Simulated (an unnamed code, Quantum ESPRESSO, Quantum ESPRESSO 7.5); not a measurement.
# 1T-SbSBr, 1 layer: biaxial strain by an ASE script

Wanted: deformation of the bands of 1T-SbSBr, 1 layer, driven from Python.

Method: plane-wave DFT, PBE, GBRV ultrasoft pseudopotentials (geometry by the unnamed code with PAW datasets; geometry under PBE), in Quantum ESPRESSO 7.5.

### Step 1. The starting structure

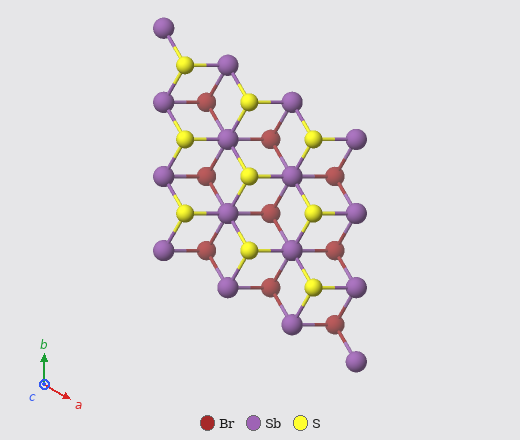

Start, viewed from above; bromine red, antimony purple, sulfur yellow. 3×3×1 cells are drawn. Some periodic images of atoms are drawn too.

The cell holds 3 atoms: 1 Br, 1 Sb and 1 S. Its edges and angles: a = 4.056 Å, b = 4.056 Å, c = 17.802 Å, α = 90.0°, β = 90.0°, γ = 120.0°. It derives from SbSBr. Vacuum lies along c.

This sheet is a model structure: its symmetry is held, and its stability is not tested here.

### Step 2. Relaxation with the unnamed code

The geometry comes first, from a plane-wave PAW code, so that the later runs on this slab share one structure.

Contents of input.yaml:

```yaml
crystal:
  lattice:
    - [4.05625, 0.0, 0.0]
    - [-2.028125, 3.5128155441, 0.0]
    - [0.0, 0.0, 17.8017541666]
  atoms:
    - { symbol: Br, position: [0.6666666667, 0.3333333333, 0.4213067954] }
    - { symbol: Sb, position: [0.0, 0.0, 0.5106974926] }
    - { symbol: S, position: [0.3333333333, 0.6666666667, 0.5786932046] }
kpoints:
  mp_grid: { grid: [12, 12, 1] }
hamiltonian:
  xc: pbe
scf:
  occupations: { method: fermi_dirac, width: 0.05 }
  convergence: { dr2_threshold: 1.0e-08 }
efield:
  axis: 3
  dipole_correction: true
  ramp_position: 0.97
  ramp_width: 0.04
relax:
  f_tol: 0.01
  cell: { fix: [c, alpha, beta] }
output:
  write_potential: true
  write_density: true
  volumetric_format: npy
```

Command:

```console
> dft run input.yaml --threads 2 --pin off --max-ram 4096MiB --backend cpu --events-out ev --progress --plain --runs-dir out
```

Numbers of over 12 decimals in the logs are rounded to 6 here.

The log of the run:

```text
Warning: relax.cell: scf.convergence.dr2_threshold = 1e-8 eV is looser than the 3e-10 eV advised for a relaxation that steers and ends on the stress (1e-10 eV for each atom of the cell: 3). What an SCF threshold leaves in a stress goes as its square root, and in the free energy as the threshold itself, and one threshold admits the most on a small cell: [figures from the program's tests cut] Set scf.convergence.dr2_threshold to 3e-10 eV or tighter. The threshold is an SCF's pass mark: one that does not reach it within its budget of iterations ends unconverged, or closes short of it on a stop that the run arms, and scf.convergence.dr2_threshold's page says what that costs each kind of run
Engine: dft, x86_64-unknown-linux-gnu
Pseudopotentials: kind: paw
Pseudopotential: Br, paw, valence charge 7, recommended cutoff 420 eV (normal), Br.paw
Pseudopotential: Sb, paw, valence charge 15, recommended cutoff 420 eV (normal), Sb.paw
Pseudopotential: S, paw, valence charge 6, recommended cutoff 420 eV (normal), S.paw
Functional definition: PBE
  parameter kappa = 0.804
  parameter beta = 0.066725
  exchange = pbe_x(kappa = kappa, mu = beta*pi^2/3)
  correlation = pbe_c(beta = beta)
Crystal: 3 atoms, lattice volume = 253.655 Å³
Basis set: ecut = 420 eV, 4931 PW (Γ), exchange–correlation on 60×60×240 points (8 copies of the dense FFT grid, shifted against one another)
Bands: 18, of which v1, the nominal top of the filled ones, is band 14 counted from 1 (13 counted from 0)
Symmetry: 6 space group operations
Space group: P3m1 (ITA 156), of the structure as read, at distance tolerance 6.3e-5 Å
k-points: 19 of 144 (time reversal used)
Non-local potential: Br, projectors of the file, l = 0: 2, l = 1: 2, l = 2: 2
Non-local potential: Sb, projectors of the file, l = 0: 2, l = 1: 2, l = 2: 2, l = 3: 2
Non-local potential: S, projectors of the file, l = 0: 2, l = 1: 2, l = 2: 2
PAW form: soft (Blöchl's): semilocal exchange-correlation on the pseudo side does not see the compensation charge
PAW one-centre angular grid: Br, 110 points (default); XC on 64 Gauss nodes
PAW one-centre angular grid: Sb, 590 points (default); XC on 64 Gauss nodes
PAW one-centre angular grid: S, 110 points (default); XC on 64 Gauss nodes
Initial density: superposition of atomic densities (neutral atoms: chi_scale 0, normalization atom), corrected by the library's trained network
Initial wavefunctions: pseudopotential atomic-orbital guess
Functional: x = pbe(κ = 0.804, μ = 0.219515), c = pbe(β = 0.066725)
SCF iter   1: F=—  HF=-10170.595715 eV  |F-HF|=—  |Δ(HF+E_count)|=         —  Δρ=1.16e-3  dr2=1.25e-2  ethr=1.77e-3  p=-0.017 e·Å  D=-1.19e-2 V/Å  ΔV_dip=0.21 eV  dr2_dipole=2.94e-4  V_vac-E_F(+/−)=5.26/5.05 eV  ⟨swp⟩=8.6  Hψ=2237  notcnv=0
efield: sawtooth ramp at fractional position 0.9700 (set: `efield.ramp_position`, or a place that a band, a saddle search or an elastic batch's reference lends), width 0.0400; the density the first Hamiltonian is built on has a dipole p = -0.017 e·Å; the dipole correction subtracts the counter field D = -1.19e-2 V/Å, which shifts the + side's vacuum level by +0.21 eV against the − side's; the planar-averaged density in the ramp window peaks in size at 1.8e-5 e/Å³
preconditioner: auto → Resta (q_TF=auto, 1.890 Å⁻¹)  ε∞=2.0  [insulator: Δε(μ)=0.727 eV  Ē_g=9.715 eV  σ=0.050 eV  W_gap=1.00  n_scr=28 (ndim 8)  ℏωp=9.9 eV  f_vac=0.650  D(μ)=0.00/eV (n_scr^D=0)  ε∞_Penn≈2.0  vacuum switching on, ρ_ref=6.8e-3 e/Å³]
SCF iter   2: F=—  HF=-10170.594523 eV  |F-HF|=—  |Δ(HF+E_count)|=   1.19e-3  Δρ=5.98e-4  dr2=1.46e-3  ethr=4.47e-5  p=-0.029 e·Å  D=-2.04e-2 V/Å  ΔV_dip=0.36 eV  dr2_dipole=7.31e-5  V_vac-E_F(+/−)=5.50/5.14 eV  ⟨swp⟩=2.7  Hψ=829  notcnv=0
SCF iter   3: F=—  HF=-10170.594855 eV  |F-HF|=—  |Δ(HF+E_count)|=   3.32e-4  Δρ=2.69e-4  dr2=3.88e-4  ethr=5.21e-6  p=-0.035 e·Å  D=-2.49e-2 V/Å  ΔV_dip=0.44 eV  dr2_dipole=8.98e-9  V_vac-E_F(+/−)=5.59/5.15 eV  ⟨swp⟩=2.5  Hψ=491  notcnv=0
SCF iter   4: F=—  HF=-10170.595242 eV  |F-HF|=—  |Δ(HF+E_count)|=   3.87e-4  Δρ=1.79e-4  dr2=5.52e-4  ethr=1.39e-6  p=-0.036 e·Å  D=-2.59e-2 V/Å  ΔV_dip=0.46 eV  dr2_dipole=1.42e-4  V_vac-E_F(+/−)=5.66/5.20 eV  ⟨swp⟩=3.4  Hψ=763  notcnv=0
SCF iter   5: F=—  HF=-10170.595176 eV  |F-HF|=—  |Δ(HF+E_count)|=   6.53e-5  Δρ=7.25e-5  dr2=5.67e-5  ethr=1.39e-6  p=-0.039 e·Å  D=-2.80e-2 V/Å  ΔV_dip=0.50 eV  dr2_dipole=1.15e-5  V_vac-E_F(+/−)=5.68/5.18 eV  ⟨swp⟩=1.9  Hψ=390  notcnv=0
SCF iter   6: F=—  HF=-10170.595137 eV  |F-HF|=—  |Δ(HF+E_count)|=   3.96e-5  Δρ=2.57e-5  dr2=2.67e-6  ethr=2.03e-7  p=-0.039 e·Å  D=-2.77e-2 V/Å  ΔV_dip=0.49 eV  dr2_dipole=2.43e-7  V_vac-E_F(+/−)=5.68/5.19 eV  ⟨swp⟩=1.0  Hψ=342  notcnv=0
SCF iter   7: F=—  HF=-10170.595154 eV  |F-HF|=—  |Δ(HF+E_count)|=   1.69e-5  Δρ=6.25e-6  dr2=1.35e-7  ethr=9.53e-9  p=-0.039 e·Å  D=-2.76e-2 V/Å  ΔV_dip=0.49 eV  dr2_dipole=3.16e-9  V_vac-E_F(+/−)=5.69/5.19 eV  ⟨swp⟩=2.6  Hψ=566  notcnv=0
SCF iter   8: F=—  HF=-10170.595154 eV  |F-HF|=—  |Δ(HF+E_count)|=   1.93e-7  Δρ=1.81e-6  dr2=1.26e-8  ethr=4.81e-10  p=-0.039 e·Å  D=-2.76e-2 V/Å  ΔV_dip=0.49 eV  dr2_dipole=1.34e-10  V_vac-E_F(+/−)=5.69/5.19 eV  ⟨swp⟩=2.2  Hψ=598  notcnv=0
SCF iter   9: F=-10170.595154 eV  HF=-10170.595154 eV  |F-HF|=3.31e-10  |Δ(HF+E_count)|=   1.95e-8  Δρ=3.56e-7  dr2=3.67e-10  ethr=3.57e-11  p=-0.039 e·Å  D=-2.76e-2 V/Å  ΔV_dip=0.49 eV  dr2_dipole=1.46e-12  V_vac-E_F(+/−)=5.69/5.19 eV  ⟨swp⟩=9.5  Hψ=2243  notcnv=0
SCF 1 converged in 9 iterations: F = -10170.595154 eV  dr2 = 3.67e-10
  greatest PAW one-centre occupation: 0.996 electrons in one spin orbital (limit 2), on the Sb atom at site 1 (counted from 0), in its partial waves of l = 2
relax step   1: F+E_penalty+E_count = -10170.59515386 eV  Δ(F+E_penalty+E_count) = +0.000e0 eV  max|allowed force component| = 1.708e0 eV/Å  Δτ_max = 0.0000 Å  P = +1.879 GPa  Ω = 253.655 Å³  fix = [c, alpha, beta]  reactions: c +2.434 GPa  (9 SCF iters, accepted)
Crystal: 3 atoms, lattice volume = 256.174 Å³
Basis set: ecut = 420 eV, 4991 PW (Γ), exchange–correlation on 60×60×240 points (8 copies of the dense FFT grid, shifted against one another)
Initial density: handed on by an earlier stage of this run
Initial wavefunctions: those handed on with the density
iter 1 solved again at ethr=9.17e-4 eV; its pass at ethr=3.10e-3 eV (dr2=2.57e-1 eV) is discarded
[...]
relax step   5: F+E_penalty+E_count = -10170.92562484 eV  Δ(F+E_penalty+E_count) = -2.651e-3 eV  max|allowed force component| = 1.968e-2 eV/Å  Δτ_max = 0.0175 Å  P = -0.004 GPa  Ω = 245.480 Å³  energy of the carried Pulay correction = +3.445e-4 eV  fix = [c, alpha, beta]  reactions: c -0.012 GPa  (8 SCF iters, accepted)
[...]
relax step   6: F+E_penalty+E_count = -10170.92563797 eV  Δ(F+E_penalty+E_count) = -1.313e-5 eV  max|allowed force component| = 1.049e-2 eV/Å  Δτ_max = 0.0029 Å  P = +0.009 GPa  Ω = 245.481 Å³  energy of the carried Pulay correction = +3.444e-4 eV  fix = [c, alpha, beta]  reactions: c +0.012 GPa  (6 SCF iters, accepted)
[...]
relax step   7: F+E_penalty+E_count = -10170.92564604 eV  Δ(F+E_penalty+E_count) = -8.066e-6 eV  max|allowed force component| = 1.470e-4 eV/Å  Δτ_max = 0.0011 Å  P = -0.000 GPa  Ω = 245.539 Å³  energy of the carried Pulay correction = +3.419e-4 eV  fix = [c, alpha, beta]  reactions: c -0.000 GPa  (5 SCF iters, accepted)
Basis set: ecut = 420 eV, 4823 PW (Γ), exchange–correlation on 54×54×240 points (8 copies of the dense FFT grid, shifted against one another)
Initial wavefunctions: pseudopotential atomic-orbital guess (no wavefunctions were taken with the density)
iter 1 solved again at ethr=3.31e-6 eV; its pass at ethr=3.10e-3 eV (dr2=9.28e-4 eV) is discarded
SCF iter   1: F=—  HF=-10170.925271 eV  |F-HF|=—  |Δ(HF+E_count)|=         —  Δρ=1.35e-5  dr2=6.78e-8  ethr=3.31e-6  p=0.008 e·Å  D=6.20e-3 V/Å  ΔV_dip=-0.11 eV  dr2_dipole=2.18e-9  V_vac-E_F(+/−)=5.41/5.52 eV  ⟨swp⟩=3.0  Hψ=3152  notcnv=0
efield: sawtooth ramp at fractional position 0.9700 (set: `efield.ramp_position`, or a place that a band, a saddle search or an elastic batch's reference lends), width 0.0400; the density the first Hamiltonian is built on has a dipole p = 0.008 e·Å; the dipole correction subtracts the counter field D = 6.20e-3 V/Å, which shifts the + side's vacuum level by -0.11 eV against the − side's; the planar-averaged density in the ramp window peaks in size at 7.1e-8 e/Å³
eigensolver tolerance schedule: the retry pair's looser diagonalisation over-reported the residual by 13678.01 of it (diagonalisation noise at an unbounded share of the residual, at the tolerance the schedule requests for it); recorded, not acted on — ethr = c·dr2/N_el stays at c = 1.0e-1
preconditioner: auto → Resta (q_TF=auto, 1.900 Å⁻¹)  ε∞=2.2  [insulator: Δε(μ)=1.409 eV  Ē_g=9.184 eV  σ=0.050 eV  W_gap=1.00  n_scr=28 (ndim 8)  ℏωp=10.1 eV  f_vac=0.623  D(μ)=0.00/eV (n_scr^D=0)  ε∞_Penn≈2.2  vacuum switching on, ρ_ref=6.1e-3 e/Å³]
SCF iter   2: F=—  HF=-10170.925311 eV  |F-HF|=—  |Δ(HF+E_count)|=   3.96e-5  Δρ=8.09e-6  dr2=1.08e-7  ethr=2.42e-10  p=0.008 e·Å  D=6.21e-3 V/Å  ΔV_dip=-0.11 eV  dr2_dipole=2.56e-8  V_vac-E_F(+/−)=5.41/5.52 eV  ⟨swp⟩=4.1  Hψ=1013  notcnv=0
SCF iter   3: F=—  HF=-10170.925311 eV  |F-HF|=—  |Δ(HF+E_count)|=   3.96e-8  Δρ=5.24e-6  dr2=1.02e-7  ethr=2.42e-10  p=0.008 e·Å  D=6.18e-3 V/Å  ΔV_dip=-0.11 eV  dr2_dipole=2.57e-8  V_vac-E_F(+/−)=5.41/5.52 eV  ⟨swp⟩=2.4  Hψ=500  notcnv=0
SCF iter   4: F=-10170.925311 eV  HF=-10170.925311 eV  |F-HF|=6.55e-10  |Δ(HF+E_count)|=   1.73e-8  Δρ=9.52e-7  dr2=1.05e-9  ethr=3.57e-11  p=0.008 e·Å  D=6.19e-3 V/Å  ΔV_dip=-0.11 eV  dr2_dipole=1.03e-10  V_vac-E_F(+/−)=5.41/5.52 eV  ⟨swp⟩=9.4  Hψ=2762  notcnv=0
SCF 8 converged in 4 iterations: F = -10170.925311 eV  dr2 = 1.05e-9
relax step   8: F+E_penalty+E_count = -10170.92531102 eV  Δ(F+E_penalty+E_count) = +3.350e-4 eV  max|allowed force component| = 6.828e-5 eV/Å  Δτ_max = 0.0000 Å  P = -0.000 GPa  Ω = 245.539 Å³  fix = [c, alpha, beta]  reactions: c -0.000 GPa  stress off target by 1.44e-4 GPa on what of the cell is left free  SCF on the basis re-selected at this cell (its energy is not comparable with the rows above)  (4 SCF iters)
basis re-selected at this cell: Δ(F+E_penalty+E_count) = +3.350e-4 eV, ΔP = +0.000 GPa vs the last step (what re-selecting the basis moved, of the pressure what is left beyond the Pulay correction that the steps carried, after the strain that the cell walked since its last selection, with what the two solves' SCF thresholds leave and, on support functions, any second-order correction that the steps lacked; it is no measure of the basis error at this ecutwfc). The dense FFT grid was sized anew with the basis: this SCF ran on 27×27×120 points, the steps before it on 30×30×120, so part of this shift can come from that change (see relax.cell in the input reference). [rest of the remark cut]
WARN: The output density's exchange-correlation potential varies sharply where the density is thin. Do not read a vacuum level from v_tot or v_xc, or from such a field of the output density. On a cell that repeats whose density bears no net charge and no dipole along the vacuum's axis use v_es (v_loc + v_h of the components); under efield.dipole_correction with no amplitude use v_es + v_field, which holds any externa [...]
SCF converged after 4 iterations
Free energy (F): -10170.925311 eV
Harris-Foulkes:  -10170.925311 eV  (|F-HF|=6.55e-10)
Internal energy: -10170.925311 eV  (E = F + TS)
E sigma→0 (E₀):  -10170.925311 eV
Entropy (-TS):   -0.000000 eV (-0.000 meV/atom)
Fermi energy:    -1.493400 eV
Dipole field:    D = 0.006204 V/Å  (p = 0.008418 e·Å, saw-weighted, corrected)
Work function:   Φ+ = 5.4077 eV   Φ− = 5.5182 eV
Levels:          The Fermi level and band energies are counted from a zero that moves with the ramp; work functions are not
--- Per-component energies (eV) ---
  E_band       = -448.836909
  E_kinetic    = 443.168396
  E_local      = -10728.607578  (includes V_loc(G=0)·N_el)
  E_nonlocal   = 459.335177
  E_hartree    = 5084.199671
  E_xc         = -498.452111
  E_vxc        = -284.899427  (∫ρ·V_xc dr)
  E_paw        = -7419.664552  (= ΣΔE_a)
  E_vpaw       = -506.191488  (= ΣTr[D̂ρ^β])
  E_aug_tail   = -0.000000  (compensation charges beyond the density's cutoff)
  E_efield     = 0.000026  (sawtooth field / dipole correction)
  E_vefield    = -0.041360  (∫n·V_field dr)
  E_ewald      = 2489.095661
  E_smearing   = -0.000000  (= −TS)
  E_closure    = 0.000000  (closes the sum)
  Σ components = -10170.925311   (vs F -10170.925311, Δ=0.00e0)
--- Forces (eV/Å), atoms counted from 1 ---
  atom   1  Br     0.00000000     0.00000000     0.00003018
  atom   2  Sb     0.00000000     0.00000000     0.00003728
  atom   3  S      0.00000000     0.00000000    -0.00006869
  max |Σ_I F_I| component: 1.24e-6 eV/Å
--- Stress (GPa, compression-positive) ---
       -0.000144      -0.000000       0.000000
        0.000000      -0.000144       0.000000
        0.000000       0.000000      -0.000121
  P = ⅓ Tr σ = -0.0001 GPa (-0.001 kbar)
--- Band table (eV; the first three rows and the last of 19) ---
  k-point 0: bands = [... 10 lower, -4.0362, -3.5418, -3.5418, -2.7753, -0.8683, 0.2926, 0.2926, 3.4210]
  k-point 1: bands = [... 10 lower, -4.1028, -3.7542, -3.5154, -2.5092, -0.6142, 0.2714, 0.4074, 3.5326]
  k-point 2: bands = [... 10 lower, -4.3743, -3.9456, -3.5160, -2.2899, -0.3126, 0.5722, 0.6871, 3.7389]
  k-point 18: bands = [... 10 lower, -5.8111, -4.1133, -3.8874, -2.5452, 1.0213, 1.3143, 1.7662, 5.1900]
--- Relaxed structure (7 steps of the walk, 7 accepted, 1 SCFs on fresh bases) ---
  F+E_penalty+E_count = -10170.92531102 eV   max|allowed force component| = 6.828e-5 eV/Å   (the final SCF, on the basis selected at the relaxed cell)
  cell:  # Å, volume = 245.5391 Å³
    - [3.990833, 0, 0]
    - [-1.995417, 3.456163, 0]
    - [0, 0, 17.8017541666]
  atoms:
    - { symbol: Br, position: [0.666667, 0.333333, 0.405264] }
    - { symbol: Sb, position: [1.05567394584128e-18, 0, 0.513947] }
    - { symbol: S, position: [0.333333, 0.666667, 0.591486] }
```

Run time: 9.4 s. Hardware: 2 threads of AMD EPYC 9R45, shared host; peak memory 0.55 GiB; 18 s of CPU time.

Relaxation path:

```tsv
step	energy less that of the first step (eV)	largest force component (eV/Å)	pressure (GPa)	volume (Å³)
1	0.0000	1.7079	1.88	253.65
2	-0.2993	0.2757	0.06	256.17
3	-0.3104	0.2778	-0.34	255.43
4	-0.3278	0.0323	-0.14	249.39
5	-0.3305	0.0197	0.00	245.48
6	-0.3305	0.0105	0.01	245.48
7	-0.3305	0.0001	0.00	245.54
8*	-0.3302	0.0001	0.00	245.54
```

Relaxation steps marked * repeat the geometry before them on a plane-wave basis chosen anew for their cell, so energy and pressure can jump there.

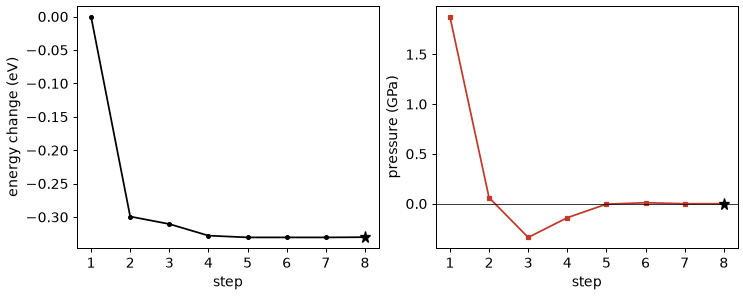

Energy and pressure along the relaxation. Stars mark steps on a basis chosen anew.

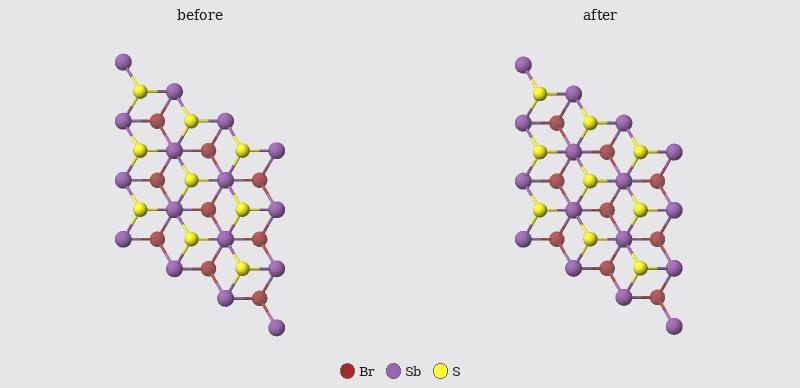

Before and after, at one scale.

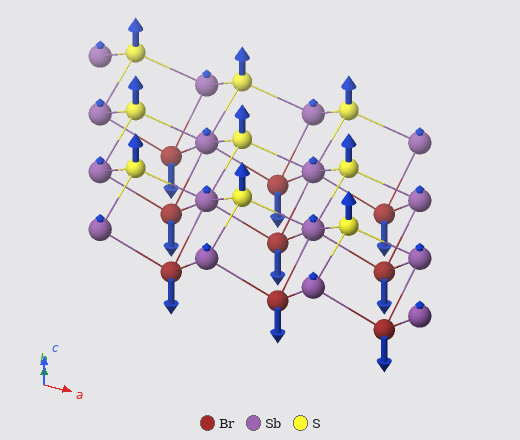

Displacements in the relaxation, exaggerated, measured against the changing cell; the longest in the cell stands for 0.29 Å. 3×3×1 cells are drawn. Some periodic images of atoms are drawn too.

```tsv
cell as run	before	after	change
a (Å)	4.056	3.991	-1.6 %
b (Å)	4.056	3.991	-1.6 %
```

The atoms that moved most (Å, along periodic axes as changes of fractional coordinates times the final cell, across vacuum about the mean position):

```tsv
atom	dx	dy	dz	length
Br1	0.000	0.000	-0.286	0.286
S3	0.000	0.000	0.228	0.228
Sb2	0.000	0.000	0.058	0.058
```

Final coordinates:

```
Br Sb S
1.0
     3.99083    0.00000    0.00000
    -1.99542    3.45616    0.00000
     0.00000    0.00000   17.80175
Br Sb S
1 1 1
Direct
  0.66667 0.33333 0.40526
  0.00000 0.00000 0.51395
  0.33333 0.66667 0.59149
```

Numbers from this step:

```
free energy                                                      : -10170.9253 eV
Fermi energy                                                     : -1.493 eV
gap by band count                                                : 1.409 eV
symmetry operations                                              : 6
dipole along the normal                                          : 0.008418 e·Å
vacuum level at the upper face over a Fermi level inside the gap : 5.408 eV
vacuum level at the lower face over a Fermi level inside the gap : 5.518 eV
```

[end of part 1 of 2]

[Logs are printed without paths, hosts, clocks, repeated set-up lines and the standing remarks that a program may print on its own settings, such as how far it seeks lower states.]

[Hosts, paths, dates, database ids (printed as entryN), source tags and the programs' standing remarks are cut or masked in the printed files.]

[Maps of the electrostatic potential energy from the unnamed code leave out the sawtooth potential of an applied field or a dipole correction, so their vacuum need not be flat; planar profiles and work functions include it.]
